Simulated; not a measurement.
# Single-point calculation, with input and output: Ru

The run: single-point calculation of Ru (I4/mmm, 1 atom in the cell). Method and program: DFT r2SCAN, scalar-relativistic, plane waves, PAW, no spin polarisation.

The structure was made by swapping elements on the sites of another compound; it need not be a known phase. It belongs to a series of runs on one base structure; here: indium (bct) type (I4/mmm, No. 139). Figures and captions count atoms from 1; the log counts them from 0 in places.

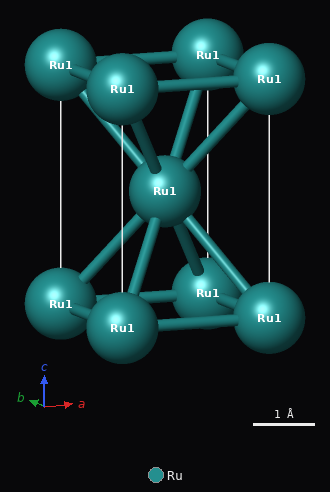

**Figure 1.** The structure as given in the input (ball-and-stick view of the cell 2 times as large as that of the calculation, set on its symmetry axes, seen slightly off an axis; atoms are numbered from 1 in the order of the input).

**The input**
```yaml
crystal:
  lattice:
    - [-1.3232514313, 1.3232514313, 2.013134015]
    - [1.3232514313, -1.3232514313, 2.013134015]
    - [1.3232514313, 1.3232514313, -2.013134015]
  atoms:
    - { symbol: Ru, position: [0.0, 0.0, 0.0] }
basis:
  ecutwfc: 500
kpoints:
  mp_grid: { grid: [10, 10, 10] }
hamiltonian:
  xc: r2scan
scf:
  occupations: { method: gaussian, width: 0.1 }
  lower_state_search: "off"
output:
  forces: true
  stress: true
  eigenvalues: true
```

Run on 1 thread of an x86-64 CPU, shared host.

**What the program printed**
```
Engine: dft, x86_64-unknown-linux-gnu
Pseudopotentials: kind: paw
Pseudopotential: Ru, paw, valence charge 16, recommended cutoff 500 eV (meta_gga), Ru.paw
Functional definition: r2SCAN
  parameter k0 = 0.174
  parameter k1 = 0.065
  parameter a1 = 4.9479
  exchange = r2scan_x(k0 = k0, k1 = k1, a1 = a1)
  correlation = r2scan_c
Crystal: 1 atoms, lattice volume = 14.100 Å³
Basis set: ecut = 500 eV, 347 PW (Γ), exchange–correlation on 96×96×96 points (64 copies of the dense FFT grid, shifted against one another)
Bands: 12, of which v1, the nominal top of the filled ones, is band 8 counted from 1 (7 counted from 0)
Symmetry: 16 space group operations
Space group: I4/mmm (ITA 139), of the structure as read, at distance tolerance 2.4e-5 Å
k-points: 102 of 1000
Non-local potential: Ru, projectors of the file, l = 0: 3, l = 1: 2, l = 2: 2, l = 3: 1
PAW form: soft (Blöchl's): semilocal exchange-correlation on the pseudo side does not see the compensation charge
PAW frozen core: Ru, regenerated for the run's functional (the file was generated under x = pbe(κ = 0.804, μ = 0.2195149727645171), c = pbe(β = 0.06672455060314922))
PAW one-centre angular grid: Ru, 590 points (default); XC on 160 Gauss nodes
Initial density: superposition of atomic densities (neutral atoms: chi_scale 0, normalization atom), corrected by the library's trained network
Initial wavefunctions: pseudopotential atomic-orbital guess
Functional: x = r2scan, c = r2scan; τ floored in thin density (d = 2e-4 eV/Å³)
SCF iter   1: F=-5890.498149 eV  HF=-5890.491874 eV  |F-HF|=6.27e-3  |Δ(HF+E_count)|=         —  Δρ=1.08e-2  dr2=4.62e-3  dr2_τ=6.95e-3  ethr=1.77e-3  ⟨swp⟩=5.1  Hψ=7548  notcnv=0
preconditioner: auto → none  [metal: Δε(μ)=0.013 eV  Ē_g=11.662 eV  σ=0.100 eV  W_gap=0.08  n_scr=0 (ndim 8)  ℏωp=28.0 eV  f_vac=0.000  D(μ)=2.09/eV (n_scr^D=26)]
SCF iter   2: F=-5890.498981 eV  HF=-5890.498705 eV  |F-HF|=2.77e-4  |Δ(HF+E_count)|=   6.83e-3  Δρ=4.94e-3  dr2=9.34e-4  dr2_τ=1.08e-4  ethr=2.89e-5  ⟨swp⟩=2.0  Hψ=3591  notcnv=0  defer=16
SCF iter   3: F=-5890.499017 eV  HF=-5890.498998 eV  |F-HF|=1.98e-5  |Δ(HF+E_count)|=   2.93e-4  Δρ=1.79e-3  dr2=1.21e-4  dr2_τ=2.94e-5  ethr=5.84e-6  ⟨swp⟩=2.0  Hψ=1939  notcnv=0  defer=16
SCF iter   4: F=-5890.499045 eV  HF=-5890.499043 eV  |F-HF|=2.01e-6  |Δ(HF+E_count)|=   4.56e-5  Δρ=1.45e-4  dr2=1.16e-6  dr2_τ=2.86e-7  ethr=7.54e-7  ⟨swp⟩=2.5  Hψ=2281  notcnv=0  defer=16
SCF iter   5: F=-5890.499047 eV  HF=-5890.499046 eV  |F-HF|=5.60e-7  |Δ(HF+E_count)|=   2.75e-6  Δρ=7.81e-5  dr2=2.64e-7  dr2_τ=2.30e-8  ethr=7.24e-9  ⟨swp⟩=2.2  Hψ=1925  notcnv=0  defer=16
SCF iter   6: F=-5890.499047 eV  HF=-5890.499047 eV  |F-HF|=1.22e-9  |Δ(HF+E_count)|=   7.17e-7  Δρ=9.59e-6  dr2=4.01e-9  dr2_τ=1.04e-8  ethr=6.25e-10  ⟨swp⟩=6.4  Hψ=6096  notcnv=0
SCF 1 converged in 6 iterations: F = -5890.499047 eV  dr2 = 4.01e-9
  greatest PAW one-centre occupation: 0.996 electrons in one spin orbital (limit 2), on the Ru atom at site 0 (counted from 0), in its partial waves of l = 1
SCF converged after 6 iterations
Free energy (F): -5890.499047 eV
Harris-Foulkes:  -5890.499047 eV  (|F-HF|=1.22e-9)
Internal energy: -5890.488749 eV  (E = F + TS)
E sigma→0 (E₀):  -5890.493898 eV
Entropy (-TS):   -0.010297 eV (-10.297 meV/atom)
Fermi energy:    22.271752 eV
--- Per-component energies (eV) ---
  E_band       = -84.027776
  E_kinetic    = 512.686838
  E_local      = -1296.030365  (includes V_loc(G=0)·N_el)
  E_nonlocal   = 342.977231
  E_hartree    = 415.957831
  E_xc         = -183.607691
  E_vxc        = -265.979613  (∫ρ·V_xc dr)
  E_paw        = -3478.849936  (= ΣΔE_a)
  E_vpaw       = -228.338907  (= ΣTr[D̂ρ^β])
  E_aug_tail   = 0.000099  (compensation charges beyond the density's cutoff)
  E_vtau       = 18.739756  (kinetic-family band-sum trace: ∫τ·v_τ [+ j·A + Jᵃ·Aᵃ] dr)
  E_ewald      = -2203.311800
  E_core_change = -0.310956  (= ΣΔE_core)
  E_smearing   = -0.010297  (= −TS)
  E_closure    = -0.000000  (closes the sum)
  Σ components = -5890.499047   (vs F -5890.499047, Δ=0.00e0)
--- Forces (eV/Å), atoms counted from 1 ---
  atom   1  Ru    -0.00000000     0.00000000     0.00000000
  max |Σ_I F_I| component: 4.93e-32 eV/Å
--- Stress (GPa, compression-positive) ---
       -4.736250       0.000000       0.000000
        0.000000      -4.736250       0.000000
       -0.000000      -0.000000     -22.238806
  P = ⅓ Tr σ = -10.5704 GPa (-105.704 kbar)
--- Band table (eV; the first three rows and the last of 102) ---
  k-point 0: bands = ["-52.9179", "-21.5556", "-21.5136", "-21.5136", "14.2240", "19.0919", "20.0453", "20.0453", "21.4738", "22.6261", "37.8076", "41.9499"]
  k-point 1: bands = ["-52.8947", "-21.6151", "-21.5858", "-21.5625", "14.8120", "19.4649", "19.5836", "20.2848", "21.5163", "22.3189", "38.7402", "42.3300"]
  k-point 2: bands = ["-52.8338", "-21.8715", "-21.6894", "-21.6645", "16.2282", "18.5278", "20.5424", "20.9987", "21.0860", "22.4014", "41.0647", "41.3722"]
  k-point 101: bands = ["-52.7282", "-22.4658", "-21.8000", "-21.8000", "15.9428", "16.4011", "23.9505", "24.3843", "24.3843", "24.8881", "34.6913", "36.9451"]
```

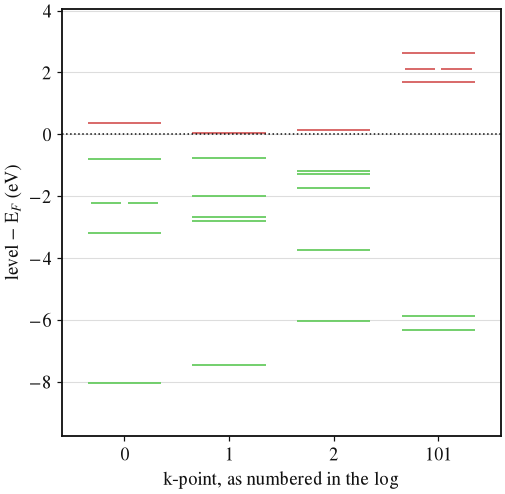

**Figure 2.** Kohn–Sham levels near the Fermi level (dotted) at the few k-points that the log prints; levels within 0.02 eV of each other stand side by side. The system is metallic on the full mesh.

**Key numbers**

- outcome: converged
- space group (tolerance 0.01 Å): I4/mmm (139)
- electrons treated: 16
- free energy: −5890.4990 eV
- Fermi energy: 22.272 eV
- gap on the k-point mesh: none (metallic)
- pressure: −10.57 GPa
- largest force (length of the vector): under 0.001 eV/Å
- wall time: 1.5 s
- peak memory: 0.48 GiB
